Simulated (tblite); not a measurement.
C₃H₈Si: saddle-point search

System: C₃H₈Si.
Method: GFN2-xTB saddle search (eigenvector following) and harmonic vibrations, gas phase (tblite 0.8.0).

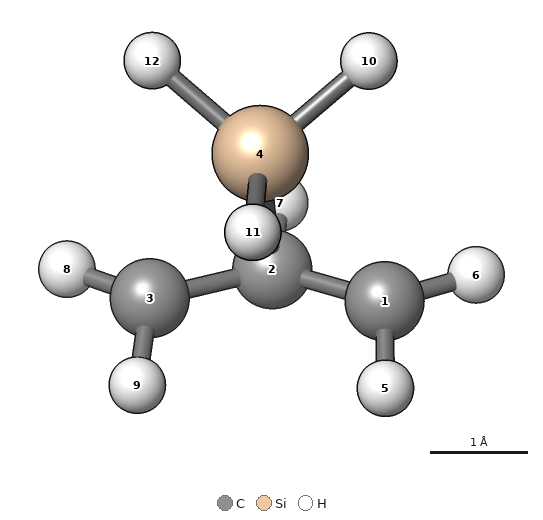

*The input geometry (ball-and-stick view, seen at a tilt; atoms are numbered from 1 in the order of the input).*

Bond lengths as drawn: C–C 1.40 Å, C–H 1.08 Å, C–Si 2.07 Å and H–Si 1.45 to 1.49 Å.

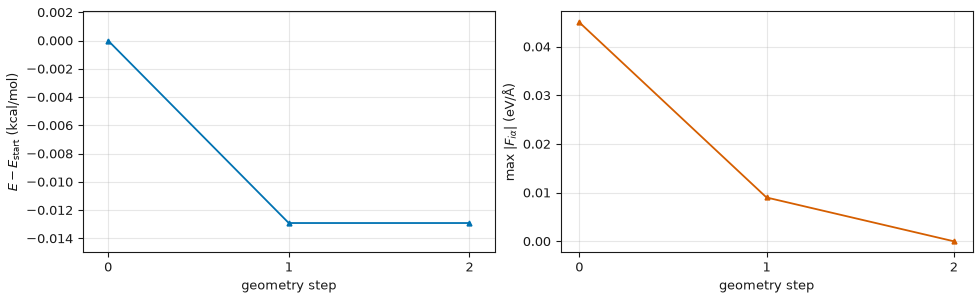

*Progress of the saddle-point search, step by step (steps are counted from 0).*

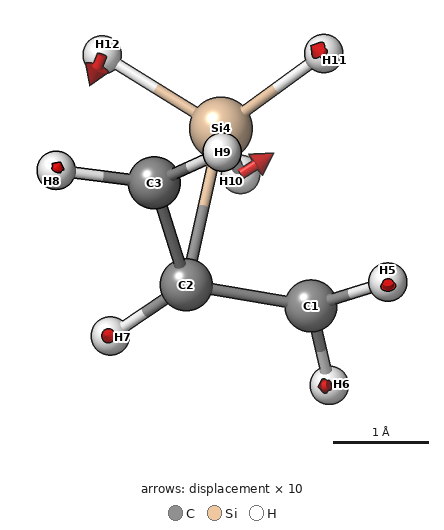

*The starting structure with the displacements as red arrows, magnified 10 times (ball-and-stick view, seen at a tilt). The two geometries are laid on each other by the best rigid fit.*

After 2 geometry steps the energy has fallen by 0.01 kcal/mol. Largest force component: 0.045 eV/Å at the start, under 0.0001 eV/Å at the end. The largest move after the best rigid fit is that of H10, 0.043 Å. Largest moves by element: H 0.043 Å, C 0.008 Å, Si 0.003 Å. (Atoms are counted from 1 in the order of the input.)

The input and output of the run follow.

Input file
```
{"job": {"xc": "GFN2-xTB", "basis": "xTB", "kind": "saddle"}, "charge": 0, "multiplicity": 1}
C      1.240344     0.219766    -0.604789
C      0.651125    -0.531626     0.417383
C     -0.175775     0.049915     1.384658
Si    -0.988750     0.079752    -0.695647
H      1.534821     1.234964    -0.392775
H      1.854685    -0.289274    -1.329200
H      0.662419    -1.610386     0.333224
H     -0.618088    -0.585906     2.132958
H      0.038865     1.054528     1.709754
H     -0.887841    -0.534987    -2.042712
H     -1.090983     1.521274    -0.684734
H     -2.220823    -0.608018    -0.228120
```

The first line tells a small driver script what to run in tblite; the rest is the geometry in Å.

Launch command:
```bash
OMP_NUM_THREADS=1 python <driver script> task.json out
```

The program's output
```
step      E/eV     max force
  0    -330.14246   0.0490
  1    -330.14302   0.0097
  2    -330.14302   0.0000
lowest wavenumbers (cm-1): -383.8 171.7 335.1 407.7 456.7 621.2
```

Trajectory as extended XYZ (Å, eV, eV/Å), 3 frames, from step=0 to step=2
```
12
Properties=species:S:1:pos:R:3:forces:R:3 step=0 energy=-330.14246
C     1.2403    0.2198   -0.6048    0.0300  -0.0030  -0.0130
C     0.6511   -0.5316    0.4174    0.0260   0.0080   0.0100
C    -0.1758    0.0499    1.3847   -0.0180  -0.0070  -0.0450
Si   -0.9888    0.0798   -0.6956   -0.0070   0.0090   0.0250
H     1.5348    1.2350   -0.3928    0.0070  -0.0210  -0.0050
H     1.8547   -0.2893   -1.3292   -0.0020   0.0120   0.0010
H     0.6624   -1.6104    0.3332    0.0030   0.0170   0.0090
H    -0.6181   -0.5859    2.1330   -0.0180   0.0060   0.0060
H     0.0389    1.0545    1.7098   -0.0040  -0.0090   0.0060
H    -0.8878   -0.5350   -2.0427   -0.0140   0.0070  -0.0020
H    -1.0910    1.5213   -0.6847   -0.0040  -0.0210   0.0080
H    -2.2208   -0.6080   -0.2281    0.0020   0.0030   0.0010
12
Properties=species:S:1:pos:R:3:forces:R:3 step=1 energy=-330.14302
C     1.2403    0.2125   -0.6062   -0.0010  -0.0010   0.0010
C     0.6525   -0.5305    0.4236    0.0010   0.0010   0.0010
C    -0.1785    0.0557    1.3843    0.0010  -0.0020  -0.0010
Si   -0.9854    0.0797   -0.6967   -0.0040  -0.0010  -0.0060
H     1.5415    1.2270   -0.4028   -0.0010  -0.0020  -0.0010
H     1.8491   -0.3028   -1.3306   -0.0010   0.0000   0.0010
H     0.6634   -1.6094    0.3464    0.0000   0.0010   0.0000
H    -0.6231   -0.5757    2.1356    0.0000   0.0000   0.0000
H     0.0361    1.0608    1.7079    0.0000   0.0000   0.0000
H    -0.8947   -0.4985   -2.0624   -0.0020   0.0030   0.0090
H    -1.1004    1.5192   -0.6665    0.0000  -0.0030   0.0000
H    -2.2008   -0.6381   -0.2327    0.0060   0.0030  -0.0030
12
Properties=species:S:1:pos:R:3:forces:R:3 step=2 energy=-330.14302
C     1.2404    0.2122   -0.6061    0.0000   0.0000   0.0000
C     0.6527   -0.5304    0.4237    0.0000   0.0000   0.0000
C    -0.1788    0.0558    1.3841    0.0000   0.0000   0.0000
Si   -0.9854    0.0798   -0.6965    0.0000   0.0000   0.0000
H     1.5414    1.2267   -0.4033    0.0000   0.0000   0.0000
H     1.8490   -0.3033   -1.3305    0.0000   0.0000   0.0000
H     0.6636   -1.6094    0.3468    0.0000   0.0000   0.0000
H    -0.6231   -0.5755    2.1357    0.0000   0.0000   0.0000
H     0.0359    1.0610    1.7077    0.0000   0.0000   0.0000
H    -0.8950   -0.4971   -2.0622    0.0000   0.0000   0.0000
H    -1.1006    1.5192   -0.6662    0.0000   0.0000   0.0000
H    -2.2000   -0.6389   -0.2332    0.0000   0.0000   0.0000
```

Key numbers

```tsv
quantity	value
outcome	converged
total energy	−330.1430 eV
point group	Cs
hardware	1 CPU thread, shared host
wall time	1.4 s
peak memory	0.19 GiB
```

Hardware used: one thread of Arm Neoverse V1. The machine was shared with other jobs.
